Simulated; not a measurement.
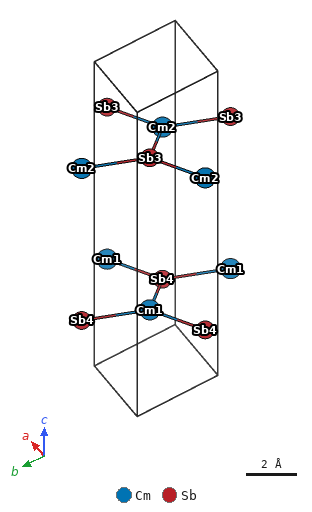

This is the input geometry for a relaxation of a crystal of CmSb (built on the hBN type). A ball-and-stick model of the cell of the calculation, seen from a free direction.

Case: volume 77.417 Å^3/atom.

Method: DFT PBEsol, scalar-relativistic, plane waves, PAW.

The input:
```yaml
crystal:
  lattice:
    - [5.1065684167, 0.0, 0.0]
    - [-2.5532842084, 4.4224179751, 0.0]
    - [0.0, 0.0, 13.7121494798]
  atoms:
    - { symbol: Cm, position: [0.3333333333, 0.6666666667, 0.25], spin: 7.32 }
    - { symbol: Cm, position: [0.6666666667, 0.3333333333, 0.75], spin: 7.32 }
    - { symbol: Sb, position: [0.3333333333, 0.6666666667, 0.75] }
    - { symbol: Sb, position: [0.6666666667, 0.3333333333, 0.25] }
basis:
  ecutwfc: 420
  ecutrho_ratio: 4
kpoints:
  mp_grid: { grid: [6, 6, 2] }
hamiltonian:
  xc: pbesol
scf:
  occupations: { method: gaussian, width: 0.05 }
output:
  forces: true
  stress: true
  eigenvalues: true
  populations: true
magnetization:
  spin_polarized: true
relax:
  f_tol: 0.01
  max_steps: 40
  cell: { stress_tol: 0.1, fix: [volume] }
```

> Where does the relaxation end?

The atoms keep their places relative to the cell (all moves are under 0.005 Å). The drawn cell changes at constant volume: a = b 5.107 → 5.119 Å (+0.2 %), c 13.712 → 13.647 Å (−0.5 %). Near-neighbour distances that change, for instance: Cm1–Sb4 2.948 → 2.955 Å. The space group stays P6_3/mmc (No. 194). Over 1 accepted move (2 points after the start) the energy falls by 0.4 meV per atom. All forces vanish by symmetry, so only the cell relaxes. The pressure goes from 0.00 to −0.13 GPa. The SCF was repeated once at an unchanged geometry on a basis and grid sized afresh for the cell, which shifted the energy by less than 0.05 meV per atom at most. The run may lie on a higher electronic state than the lowest, so the end point isn't shown to be the ground-state structure.

Step by step:

```csv
step,"E − E(0), meV/atom","pressure, GPa",note
0,0.00,0.00,
1,-0.35,-0.13,
2,-0.36,-0.13,"same geometry, new basis"
```

The structure at the end:

```
CELL_PARAMETERS angstrom
5.11872 0.00000 0.00000
-2.55936 4.43294 0.00000
0.00000 0.00000 13.64714
ATOMIC_POSITIONS crystal
Cm 0.33333 0.66667 0.25000
Cm 0.66667 0.33333 0.75000
Sb 0.33333 0.66667 0.75000
Sb 0.66667 0.33333 0.25000
```

The PBEsol fixed-volume relaxation behind this (4 atoms in its input) took 54 s of wall time on 4 threads (processor not recorded). The program was a development build.
